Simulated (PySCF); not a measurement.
## Electronic structure of C₃H₁₃BSSi₂ in real space

The calculation's input:

```
{"job": {"kind": "nmr", "xc": "PBE0", "basis": "pcSseg-1"}, "charge": 0, "multiplicity": 1}
Si    -2.886480     0.817978     0.429487
C     -2.178746    -0.678562    -0.496478
C     -0.832816    -1.182320     0.051131
B      0.317162    -0.086715    -0.105875
C      1.106480     0.011118    -1.447817
S      2.202646    -0.981928    -0.345016
Si     3.585799     0.524575     0.375094
H     -2.091425     2.023039     0.184584
H     -2.931890     0.545365     1.868706
H     -4.253740     1.057921    -0.047059
H     -2.903920    -1.496451    -0.454896
H     -2.058848    -0.428325    -1.553290
H     -0.572114    -2.102777    -0.482987
H     -0.974497    -1.464290     1.098259
H      0.428222     0.779498     0.682797
H      1.613005     0.912094    -1.777639
H      0.836255    -0.612574    -2.293112
H      4.083985     1.204191    -0.816789
H      4.598615    -0.280133     1.036923
H      2.907158     1.448976     1.271546
```

Run with:

```sh
OMP_NUM_THREADS=1 python probes_run.py task.json out
```

Geometry: GFN2-xTB.

The calculation used PBE0/pcSseg-1, SCF density, gas phase, non-relativistic (PySCF 2.14.0).

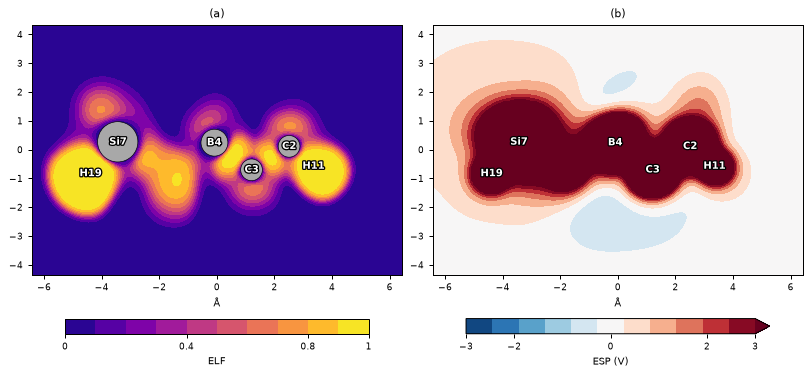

Figure 1. (a) electron localisation function; (b) electrostatic potential on the plane of atoms C2, C3 and B4. Grey discs cover the atomic cores in the ELF map.

Q: What do the fields say about this system?

A: Atoms in the plane: C, B, Si and H.
C–C (1.54 Å): the ELF peaks at about 0.95 between the atoms: localised, covalent bonding.
C–H (1.09 Å): the ELF climbs to about 1 towards the hydrogen, as it does in any bond to H (an ordinary covalent bond to hydrogen).
In this plane, outside the dense part of the molecule, the potential is most negative (−0.6 V) near S6, which lies off the plane.

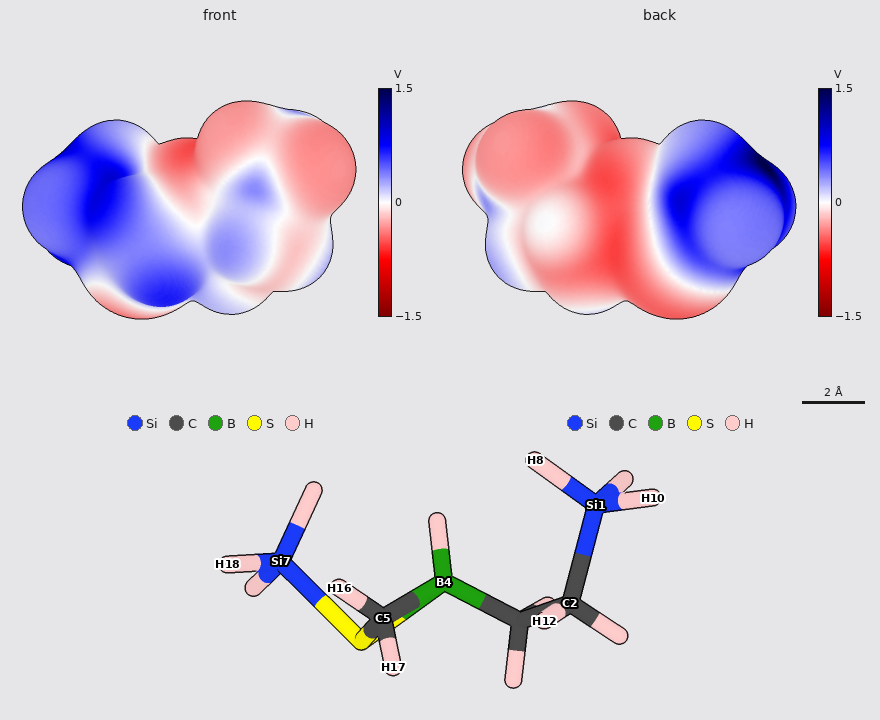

Figure 2. The electrostatic potential painted on the density surface at 0.001 e/bohr³, seen from the front and from behind; red is negative and blue positive. The bare structure is drawn below in the same view.

Q: Describe the electrostatic potential map.

A: The most negative region (about −0.5 V) lies over C3, S6, H8 and H15, the most positive (about +1.4 V) over Si7.

Q: How polar is the molecule by this calculation?

A: Its dipole moment is 2.77 D.

Cost: the PBE0/pcSseg-1 NMR shielding run behind this (20 atoms in its input) took 3 min of wall time on one thread of Intel Xeon at 2.5 GHz, with a peak memory of 0.93 GiB. The host was shared with other jobs.
